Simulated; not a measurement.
# Current against voltage: (C≡C)2 chain with direct metal-carbon ends, between Al atomic chains, part 3 of 3

Is the junction ohmic, and where does the voltage drop?

DFT PBE, plane waves, PAW; relaxation of a junction, electrodes held but for their tips (the session's first sound run).

So far. Step 2 (Relaxation of the scattering region): The largest force component on a free atom ends at 0.002 eV/Å, under the limit of 0.07. The apex atoms end 7.59 Å apart, and their nearest bridge atoms lie at 1.87 Å (Al–C) and 1.87 Å (Al–C).

**3. The sweep under bias (continued)**

Level of this step: DFT PBE, plane waves, PAW; current against voltage, self-consistent under bias.

Bias 1.6 V. Table of transmission and channels at 1.6 V by energy, zero at the mean Fermi level:

| energy (eV) | transmission | channels, lower lead | channels, upper lead |
| --- | --- | --- | --- |
| -1.008 | 0 | 1 | 2 |
| -0.905 | 0 | 0 | 2 |
| -0.801 | 0 | 0 | 2 |
| -0.698 | 0 | 0 | 2 |
| -0.595 | 0 | 0 | 2 |
| -0.491 | 0 | 0 | 2 |
| -0.388 | 0 | 0 | 2 |
| -0.310 | 0 | 0 | 2 |
| -0.207 | 0 | 0 | 2 |
| -0.103 | 0 | 0 | 2 |
| 0.000 | 0 | 0 | 3 |
| 0.103 | 0.700 | 2 | 3 |
| 0.207 | 1.38 | 2 | 3 |
| 0.310 | 1.38 | 2 | 3 |
| 0.388 | 1.49 | 2 | 3 |
| 0.491 | 1.66 | 2 | 3 |
| 0.595 | 1.80 | 2 | 3 |
| 0.698 | 1.88 | 2 | 3 |
| 0.801 | 1.92 | 2 | 3 |
| 0.905 | 1.95 | 2 | 3 |
| 1.008 | 1.97 | 2 | 3 |

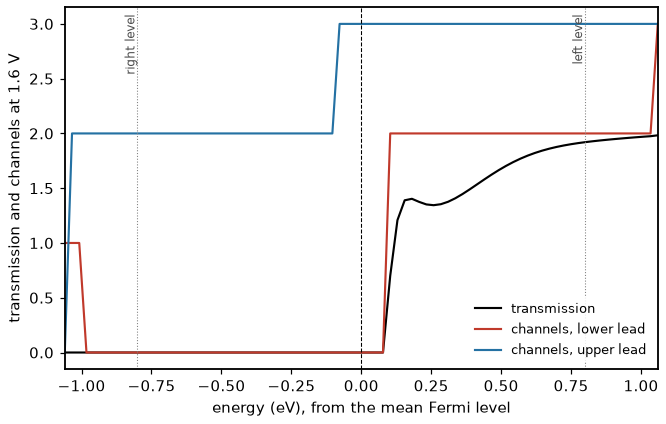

Transmission and channels at 1.6 V against energy.

The Hartree potential energy less that at 0 V, planar mean (0.4 V) oscillates, so the rows of the table below give means over windows of 10 Å about each position, cut where the curve ends. Its maxima inside the range that stand out by 2 % of the span (Å: eV): 100.5: 0.214, 127.6: 0.0792, 135.8: 0.0933, 151.3: -0.0352, 161.9: -0.0514. Its minima: 123.3: 0.0195, 131.9: 0.0143, 145.4: -0.116, 157.0: -0.0898, 178.7: -0.184.

Table of Hartree potential energy less that at 0 V, planar mean by z; means over each step:

| z (Å) | 0.4 V (eV) | 0.8 V (eV) | 1.2 V (eV) | 1.6 V (eV) |
| --- | --- | --- | --- | --- |
| 100 | 0.197 | 0.402 | 0.595 | 0.786 |
| 110 | 0.174 | 0.382 | 0.584 | 0.783 |
| 120 | 0.0477 | 0.185 | 0.366 | 0.529 |
| 130 | 0.0499 | 0.169 | 0.355 | 0.516 |
| 140 | -0.00191 | -0.00722 | 0.0568 | 0.136 |
| 150 | -0.0641 | -0.222 | -0.434 | -0.631 |
| 160 | -0.0699 | -0.228 | -0.432 | -0.624 |
| 170 | -0.120 | -0.274 | -0.466 | -0.652 |
| 180 | -0.182 | -0.356 | -0.545 | -0.734 |
| 190 | -0.0894 | -0.165 | -0.252 | -0.340 |

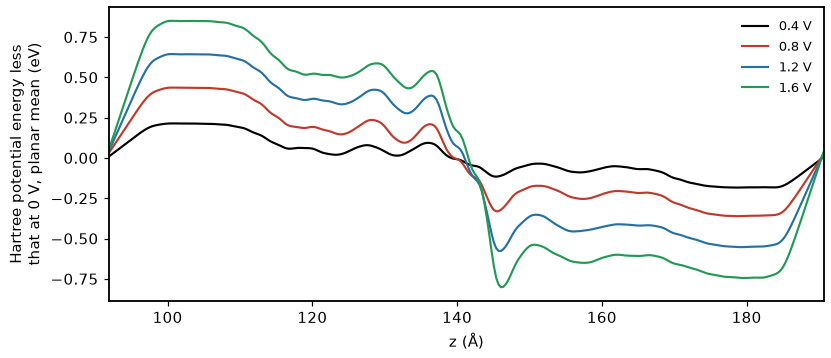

Hartree potential energy less that at 0 V, planar mean, plotted against z.

The electron density less that at 0 V, planar mean (0.4 V) oscillates, so the rows of the table below give means over windows of 10 Å about each position, cut where the curve ends. Its first 14 maxima inside the range that stand out by 2 % of the span (Å: e/Å³): 97.5: 7.6e-5, 100.2: 3.2e-5, 103.2: 4.0e-6, 105.8: 2.2e-5, 108.1: 4.6e-5, 110.7: 8.4e-5, 113.1: 1.0e-4, 115.4: 4.7e-5, 118.0: 5.9e-5, 120.0: 1.2e-4, 122.3: -1.0e-5, 127.6: 1.2e-4, 129.6: 5.6e-5, 133.5: -1.8e-6. Its first 14 minima: 99.2: 1.5e-5, 101.5: -7.4e-6, 104.8: -6.3e-6, 107.1: -1.5e-5, 109.4: -2.7e-5, 111.7: -5.8e-5, 114.4: -8.9e-5, 116.4: -1.5e-4, 119.0: -2.1e-5, 121.3: -8.2e-5, 123.3: -8.3e-5, 128.9: 2.9e-5, 132.2: -1.2e-4, 134.2: -2.1e-5.

The electron density less that at 0 V, planar mean by z; means over each step:

| z (Å) | 0.4 V (e/Å³) | 0.8 V (e/Å³) | 1.2 V (e/Å³) | 1.6 V (e/Å³) |
| --- | --- | --- | --- | --- |
| 100 | 1.9e-5 | 3.7e-5 | 5.5e-5 | 7.4e-5 |
| 110 | 1.0e-5 | 1.5e-5 | 1.7e-5 | 1.9e-5 |
| 120 | -2.2e-5 | -2.6e-5 | -2.6e-5 | -2.6e-5 |
| 130 | -7.0e-7 | -1.6e-5 | -1.9e-5 | -2.2e-5 |
| 140 | 1.9e-5 | 5.5e-5 | 1.1e-4 | 1.8e-4 |
| 150 | 1.6e-6 | -1.6e-5 | -7.5e-5 | -1.4e-4 |
| 160 | -7.0e-6 | -1.2e-5 | -9.6e-6 | -1.3e-5 |
| 170 | 4.9e-7 | 2.9e-6 | 3.1e-6 | 5.1e-6 |
| 180 | -1.2e-5 | -2.3e-5 | -3.4e-5 | -4.4e-5 |
| 190 | -1.6e-5 | -3.2e-5 | -4.7e-5 | -6.4e-5 |

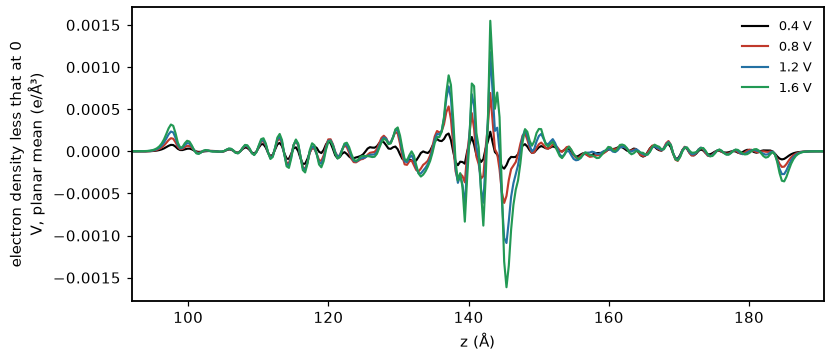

Electron density less that at 0 V, planar mean against z.

By hand: at 1.6 V the window reaches from -0.8 to 0.8 eV, and the mean transmission a spin over it is 0.700. With sharp Fermi edges I = G0 × V × T̄ = 77.48 μS × 1.6 V × 0.700 = 86.7 μA, against 86.6 μA from the program at 300 K.

The zero-bias conductance is 1.64 G₀; current over voltage goes 1.42 at +0.4 V, 1.06 at +0.8 V, 0.797 at +1.2 V and 0.698 at +1.6 V in the same unit. The leads' misfit reaches 22 meV.

**4. What came out**

```yaml
conductance_at_zero_bias: 1.64 G₀
current_at_plus_0p4_v: 43.9 μA
current_at_plus_0p8_v: 65.8 μA
current_at_plus_1p2_v: 74.1 μA
current_at_plus_1p6_v: 86.6 μA
```

The junction conducts 1.64 G₀ at zero bias and carries 86.6 μA at 1.60 V. At 1.60 V the current is 0.43 times what the zero-bias conductance would give; over all biases of the sweep that ratio lies between 0.43 and 0.86. Of the 1.60 V, 1.12 V drops at the junction and the rest at the reservoirs. By +0.8 V a band edge of a lead has entered the bias window, and at +1.6 V 56 % of the window has no channel on one side; narrow lead bands can shape the curve there. A wire screens slowly, so the current depends on the leads' length and the box width; neither was converged here. Semilocal functionals put a molecule's frontier levels too near the Fermi level, so conductances off resonance usually come out too high. Transport is coherent and elastic here: the atoms are frozen, so scattering by vibrations plays no part. A cutoff under the files' recommended one was taken to save time; its effect on T(E) was not tested here.

Run times and hardware (PBE, Al17C2, 38 atoms, k-mesh 1×1×1, cutoff 340 eV), all on 4 threads of Arm Neoverse V1, shared host:

| run | wall time |
| --- | --- |
| relaxation of atoms | 31 s |
| SCF and current under bias | 11 min |

[Logs are printed without paths, hosts, clocks, repeated set-up lines and the standing remarks that a program may print on its own settings, such as how far it seeks lower states.]

[Hosts, paths, dates, database ids (printed as entryN), source tags and the programs' standing remarks are cut or masked in the printed files.]
